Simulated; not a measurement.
## Hybrid functionals on random alloy of the polar orthorhombic (Pca2_1) HfO2 with Si on Hf sites line, x = 0.0312 (96 atoms)

What does exact exchange change in random alloy of the polar orthorhombic (Pca2_1) HfO2 with Si on Hf sites line, x = 0.0312 (96 atoms)?

Calculated with an electronic-structure code; Kohn-Sham DFT, PBE, PAW (set soft_2), plane waves.

### Step 1. Set-up

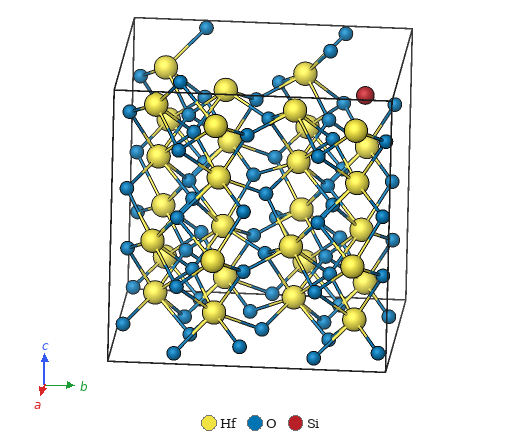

The cell as given, slightly off an axis (hafnium yellow, oxygen blue, silicon red). Bonds to atoms that aren't drawn are left out. Some periodic images of atoms are drawn too.

The cell holds 96 atoms: 31 Hf, 64 O and 1 Si. Cell: a = 10.517 Å, b = 10.078 Å, c = 10.138 Å, α = 90.0°, β = 90.0°, γ = 90.0°. It derives from HfO2 (polar orthorhombic (Pca2_1) HfO2 with Si on Hf sites) and SiO2, repeated 2×2×2. Polar orthorhombic (Pca2_1) HfO2 with Si on Hf sites: 96 atoms, 1 of 32 Hf sites given to Si at random, cell and internal coordinates interpolated linearly between the end members (Vegard's rule); not relaxed, displaced by a Gaussian of 0.02 Å. Lattice constants are starting values near those of PBE.

Limits known from the start: The host structure and its lattice constant were typed by rule, without a check against the phase diagram. Only the Γ point is sampled, in a cell whose shortest periodic width is 10 Å. No spin–orbit coupling is included, so levels derived from the heavy atoms are approximate.

### Step 2. Plane-wave single point

This run is the reference for what follows, at a cutoff of 420 eV.

input.yaml reads:

```yaml
crystal:
  lattice:
    - [10.51713, 0.0, 0.0]
    - [0.0, 10.07808, 0.0]
    - [0.0, 0.0, 10.13795]
  atoms:
    - { symbol: Hf, position: [0.01859, 0.13129, 0.12896] }
    - { symbol: Hf, position: [0.48246, 0.36922, 0.37546] }
    - { symbol: Hf, position: [0.26882, 0.36599, 0.13063] }
    - { symbol: Hf, position: [0.23403, 0.1354, 0.37594] }
    - { symbol: O, position: [0.17939, 0.03024, 0.05524] }
    - { symbol: O, position: [0.31791, 0.46866, 0.30127] }
    - { symbol: O, position: [0.43008, 0.47016, 0.05083] }
    - { symbol: O, position: [0.07218, 0.03279, 0.30399] }
    - { symbol: O, position: [0.36521, 0.23064, 0.00426] }
    - { symbol: O, position: [0.13472, 0.26747, 0.25555] }
    - { symbol: O, position: [0.11218, 0.26721, 0.00314] }
    - { symbol: O, position: [0.38489, 0.23067, 0.25448] }
    - { symbol: Hf, position: [0.01338, 0.13297, 0.63327] }
    - { symbol: Hf, position: [0.48591, 0.36712, 0.87825] }
    - { symbol: Hf, position: [0.26408, 0.37086, 0.6301] }
    - { symbol: Hf, position: [0.23329, 0.13288, 0.88414] }
    - { symbol: O, position: [0.18023, 0.03222, 0.55359] }
    - { symbol: O, position: [0.31933, 0.46673, 0.80231] }
    - { symbol: O, position: [0.4296, 0.47016, 0.55466] }
    - { symbol: O, position: [0.07177, 0.03157, 0.80475] }
    - { symbol: O, position: [0.36207, 0.23449, 0.50551] }
    - { symbol: O, position: [0.13593, 0.26897, 0.75435] }
    - { symbol: O, position: [0.11565, 0.27102, 0.50881] }
    - { symbol: O, position: [0.38384, 0.22913, 0.7535] }
    - { symbol: Hf, position: [0.0158, 0.63424, 0.13062] }
    - { symbol: Hf, position: [0.48065, 0.86689, 0.38163] }
    - { symbol: Hf, position: [0.26594, 0.86901, 0.12956] }
    - { symbol: Hf, position: [0.23412, 0.63287, 0.38081] }
    - { symbol: O, position: [0.18038, 0.53124, 0.05168] }
    - { symbol: O, position: [0.32072, 0.96924, 0.30523] }
    - { symbol: O, position: [0.43228, 0.96937, 0.05226] }
    - { symbol: O, position: [0.06879, 0.53184, 0.30315] }
    - { symbol: O, position: [0.36285, 0.73209, 0.00328] }
    - { symbol: O, position: [0.13783, 0.76711, 0.25692] }
    - { symbol: O, position: [0.11427, 0.76918, 0.00234] }
    - { symbol: O, position: [0.38682, 0.73347, 0.25262] }
    - { symbol: Hf, position: [0.01499, 0.63256, 0.62729] }
    - { symbol: Si, position: [0.4851, 0.86918, 0.8783] }
    - { symbol: Hf, position: [0.26617, 0.8649, 0.62992] }
    - { symbol: Hf, position: [0.23143, 0.63473, 0.88081] }
    - { symbol: O, position: [0.17995, 0.52946, 0.55551] }
    - { symbol: O, position: [0.32374, 0.96531, 0.80544] }
    - { symbol: O, position: [0.4331, 0.96967, 0.55063] }
    - { symbol: O, position: [0.07164, 0.53064, 0.80181] }
    - { symbol: O, position: [0.36116, 0.73309, 0.50606] }
    - { symbol: O, position: [0.13531, 0.76903, 0.75224] }
    - { symbol: O, position: [0.11502, 0.76809, 0.50413] }
    - { symbol: O, position: [0.38631, 0.73372, 0.75598] }
    - { symbol: Hf, position: [0.51651, 0.13277, 0.13015] }
    - { symbol: Hf, position: [0.98568, 0.36796, 0.38135] }
    - { symbol: Hf, position: [0.76491, 0.36267, 0.13205] }
    - { symbol: Hf, position: [0.73866, 0.13338, 0.3798] }
    - { symbol: O, position: [0.67974, 0.03076, 0.05303] }
    - { symbol: O, position: [0.81787, 0.46797, 0.30103] }
    - { symbol: O, position: [0.93047, 0.46841, 0.05398] }
    - { symbol: O, position: [0.56967, 0.03296, 0.30342] }
    - { symbol: O, position: [0.86767, 0.22824, 0.00322] }
    - { symbol: O, position: [0.63821, 0.27302, 0.25401] }
    - { symbol: O, position: [0.61358, 0.26755, 0.00713] }
    - { symbol: O, position: [0.88595, 0.23335, 0.25387] }
    - { symbol: Hf, position: [0.51308, 0.13312, 0.63099] }
    - { symbol: Hf, position: [0.98696, 0.36728, 0.87878] }
    - { symbol: Hf, position: [0.76657, 0.36798, 0.63055] }
    - { symbol: Hf, position: [0.73436, 0.1348, 0.88073] }
    - { symbol: O, position: [0.68362, 0.0332, 0.5543] }
    - { symbol: O, position: [0.81691, 0.4702, 0.80383] }
    - { symbol: O, position: [0.93154, 0.47107, 0.55221] }
    - { symbol: O, position: [0.57157, 0.02988, 0.80686] }
    - { symbol: O, position: [0.86097, 0.22851, 0.50124] }
    - { symbol: O, position: [0.63481, 0.26578, 0.75836] }
    - { symbol: O, position: [0.61288, 0.26534, 0.5067] }
    - { symbol: O, position: [0.88538, 0.22955, 0.75623] }
    - { symbol: Hf, position: [0.51669, 0.63164, 0.13278] }
    - { symbol: Hf, position: [0.98475, 0.87071, 0.38099] }
    - { symbol: Hf, position: [0.76846, 0.86772, 0.12759] }
    - { symbol: Hf, position: [0.73916, 0.63142, 0.37961] }
    - { symbol: O, position: [0.67867, 0.5306, 0.05348] }
    - { symbol: O, position: [0.82038, 0.97031, 0.30654] }
    [... 12 atom lines left out ...]
    - { symbol: O, position: [0.93159, 0.97206, 0.5545] }
    - { symbol: O, position: [0.57168, 0.52926, 0.80129] }
    - { symbol: O, position: [0.86076, 0.73445, 0.504] }
    - { symbol: O, position: [0.63916, 0.76645, 0.75364] }
    - { symbol: O, position: [0.61368, 0.76983, 0.50462] }
    - { symbol: O, position: [0.8869, 0.73203, 0.75485] }
kpoints:
  mp_grid: { grid: [1, 1, 1] }
hamiltonian:
  xc: pbe
scf:
  occupations: { method: gaussian, width: 0.05 }
output:
  forces: true
  stress: true
  populations: true
  dos:
    method: { smearing: { sigma: 0.08 } }
    de: 0.1
    projected: { site_lists: { Hf: [Hf], O: [O], Si: [Si] } }
  eigenvalues: true
  write_density: true
  write_potential: true
  volumetric_format: npy
```

Launch:

```sh
dft run input.yaml --threads 4 --pin off --max-ram 8192MiB --backend cpu --events-out ev --progress --plain --runs-dir out
```

Numbers of over 12 decimals in the logs are rounded to 6 here.

Log:

```text
Engine: dft, aarch64-unknown-linux-gnu
Pseudopotentials: kind: paw
Pseudopotential: Hf, paw, valence charge 26, recommended cutoff 420 eV (normal), Hf.paw
Pseudopotential: O, paw, valence charge 6, recommended cutoff 420 eV (normal), O.paw
Pseudopotential: Si, paw, valence charge 4, recommended cutoff 420 eV (normal), Si.paw
[... 5 lines on functional and potentials left out ...]
Crystal: 96 atoms, lattice volume = 1074.546 Å³
Basis set: ecut = 420 eV, 20999 PW (Γ), exchange–correlation on 144×144×144 points (8 copies of the dense FFT grid, shifted against one another)
Bands: 717, of which v1, the nominal top of the filled ones, is band 597 counted from 1 (596 counted from 0)
Symmetry: 1 space group operations
Space group: P1 (ITA 1), of the structure as read, at distance tolerance 1.0e-4 Å
k-points: 1
[... 7 lines on functional and potentials left out ...]
Initial density: superposition of atomic densities (neutral atoms: chi_scale 0, normalization atom), corrected by the library's trained network
Initial wavefunctions: pseudopotential atomic-orbital guess
Functional: x = pbe(κ = 0.804, μ = 0.219515), c = pbe(β = 0.066725)
SCF iter   1: F=—  HF=-524477.342543 eV  |F-HF|=—  |Δ(HF+E_count)|=         —  Δρ=4.53e-3  dr2=3.67e-1  ethr=1.77e-3  ⟨swp⟩=5.0  Hψ=2137  notcnv=0  defer=79
preconditioner: auto → Resta (q_TF=auto, 2.777 Å⁻¹)  ε∞=5.5  [insulator: Δε(μ)=2.903 eV  Ē_g=17.957 eV  σ=0.050 eV  W_gap=1.00  n_scr=400 (ndim 8)  ℏωp=38.1 eV  f_vac=0.043  D(μ)=0.00/eV (n_scr^D=0)  ε∞_Penn≈5.5]
SCF iter   2: F=—  HF=-524477.291334 eV  |F-HF|=—  |Δ(HF+E_count)|=   5.12e-2  Δρ=2.26e-3  dr2=7.49e-2  ethr=3.07e-5  ⟨swp⟩=2.0  Hψ=1018  notcnv=0  defer=103
SCF iter   3: F=—  HF=-524477.281577 eV  |F-HF|=—  |Δ(HF+E_count)|=   9.76e-3  Δρ=9.59e-4  dr2=1.68e-2  ethr=6.27e-6  ⟨swp⟩=2.0  Hψ=794  notcnv=0  defer=103
SCF iter   4: F=—  HF=-524477.278765 eV  |F-HF|=—  |Δ(HF+E_count)|=   2.81e-3  Δρ=3.08e-4  dr2=1.13e-3  ethr=1.41e-6  ⟨swp⟩=2.0  Hψ=1062  notcnv=0  defer=103
SCF iter   5: F=—  HF=-524477.278727 eV  |F-HF|=—  |Δ(HF+E_count)|=   3.74e-5  Δρ=1.85e-4  dr2=3.28e-4  ethr=9.48e-8  ⟨swp⟩=2.0  Hψ=1418  notcnv=0  defer=116
SCF iter   6: F=—  HF=-524477.278634 eV  |F-HF|=—  |Δ(HF+E_count)|=   9.38e-5  Δρ=5.18e-5  dr2=2.34e-5  ethr=2.75e-8  ⟨swp⟩=2.0  Hψ=1194  notcnv=0  defer=116
SCF iter   7: F=—  HF=-524477.280174 eV  |F-HF|=—  |Δ(HF+E_count)|=   1.54e-3  Δρ=2.72e-5  dr2=6.58e-6  ethr=1.96e-9  ⟨swp⟩=2.0  Hψ=1192  notcnv=0  defer=116
SCF iter   8: F=—  HF=-524477.280174 eV  |F-HF|=—  |Δ(HF+E_count)|=   3.00e-7  Δρ=8.62e-6  dr2=7.25e-7  ethr=5.51e-10  ⟨swp⟩=2.0  Hψ=1074  notcnv=0  defer=116
SCF iter   9: F=—  HF=-524477.280175 eV  |F-HF|=—  |Δ(HF+E_count)|=   4.35e-7  Δρ=4.06e-6  dr2=1.60e-7  ethr=6.07e-11  ⟨swp⟩=2.0  Hψ=1198  notcnv=0  defer=116
SCF iter  10: F=-524477.280175 eV  HF=-524477.280175 eV  |F-HF|=8.27e-9  |Δ(HF+E_count)|=   5.59e-9  Δρ=2.16e-6  dr2=4.19e-8  ethr=8.38e-12  ⟨swp⟩=15.0  Hψ=6125  notcnv=0
SCF 1 converged in 10 iterations: F = -524477.280175 eV  dr2 = 4.19e-8
  greatest PAW one-centre occupation: 0.999 electrons in one spin orbital (limit 2), on the Hf atom at site 72 (counted from 0), in its partial waves of l = 0
SCF converged after 10 iterations
Free energy (F): -524477.280175 eV
Harris-Foulkes:  -524477.280175 eV  (|F-HF|=8.27e-9)
Internal energy: -524477.280175 eV  (E = F + TS)
E sigma→0 (E₀):  -524477.280175 eV
Fermi energy:    15.941502 eV
--- Per-component energies (eV) ---
  E_band       = 641.865883
  E_kinetic    = 24342.270660
  E_local      = -187894.223996  (includes V_loc(G=0)·N_el)
  E_nonlocal   = -35436.157133
  E_hartree    = 86044.736586
  E_xc         = -14088.030947
  E_vxc        = -14339.638036  (∫ρ·V_xc dr)
  E_paw        = -225378.004988  (= ΣΔE_a)
  E_vpaw       = 41880.013456  (= ΣTr[D̂ρ^β])
  E_aug_tail   = 0.158663  (compensation charges beyond the density's cutoff)
  E_ewald      = -172068.029020
  E_smearing   = -0.000000  (= −TS)
  E_closure    = -0.000000  (closes the sum)
  Σ components = -524477.280175   (vs F -524477.280175, Δ=0.00e0)
--- Forces (eV/Å), atoms counted from 1 ---
  atom   1  Hf    -0.91083401     0.53298775    -0.00220274
  atom   2  Hf     0.45704869    -0.87278593     1.44222941
  atom   3  Hf    -0.37781865     0.51516887    -0.86723298
  atom   4  Hf     0.40558388    -0.19759493     1.46731937
  atom   5  O     -0.03892929     0.38890684     0.06027511
  atom   6  O      0.05353334    -0.01765642     0.19483920
  atom   7  O     -0.16028715    -0.45798962     0.33492530
  atom   8  O     -0.37461453    -0.19118761    -0.14849110
  atom   9  O     -0.20748200     0.17656048     0.28775371
  atom  10  O      0.09291519     0.32154223    -0.37657789
  atom  11  O      0.56579938    -0.18122164     0.47246557
  atom  12  O     -0.04043017     0.19626062    -0.13212771
  atom  13  Hf     0.91227855     0.14983356    -0.65294719
  atom  14  Hf    -0.38337631     0.03559297    -0.19348130
[...]
atom  95  O     -0.34064106    -0.22269054     0.19247395
  atom  96  O      0.15106618    -0.00359369    -0.04545290
  max |Σ_I F_I| component: 6.37e-5 eV/Å
--- Stress (GPa, compression-positive) ---
        3.879257       0.165910      -0.019416
        0.165910       3.719775       0.682255
       -0.019416       0.682255       4.365862
  P = ⅓ Tr σ = 3.9883 GPa (39.883 kbar)
--- Band table (eV) ---
  k-point 0: bands = ["-46.0999", "-46.0812", "-46.0690", "-46.0631", [... 701 levels ...], "22.9170", "22.9469", "22.9709", "22.9952", "23.0204", "23.0820", "23.1208", "23.1519", "23.2000", "23.2496", "23.2847", "23.3249"]
--- Löwdin populations: 96 sites ---
  site symbol       q [e]
     0     Hf     24.5591
     1     Hf     24.5671
     2     Hf     24.5620
[...]
95      O      6.6783
  spilling = 0.002567 (of n_electrons = 1194.000000)
```

The job ended after 51 s (4 threads of Arm Neoverse V1, shared host; peak memory 2.1 GiB).

The column dr2 measures how far the density is from self-consistency, as an energy; F and HF (Harris–Foulkes) agree once it is small.

Read from the output:

* free energy: -524477.2802 eV
* free energy per atom: -5463.3050 eV/atom
* SCF cycles: 10
* pressure: 3.988 GPa
* r.m.s. force component: 0.5657 eV/Å
* longest force: 3.101 eV/Å
* Fermi energy: 15.94 eV
* gap (highest filled to lowest empty level): 2.568 eV
* spilling of the projection: 0.002567

The r.m.s. force component of 0.57 eV/Å and the pressure of 4.0 GPa set the scale for the differences below.

(Part 1 of 3 ends here.)

[Logs are printed without paths, hosts, clocks, repeated set-up lines and the standing remarks that a program may print on its own settings, such as how far it seeks lower states.]

[Hosts, paths, dates, database ids (printed as entryN), source tags and the programs' standing remarks are cut or masked in the printed files.]
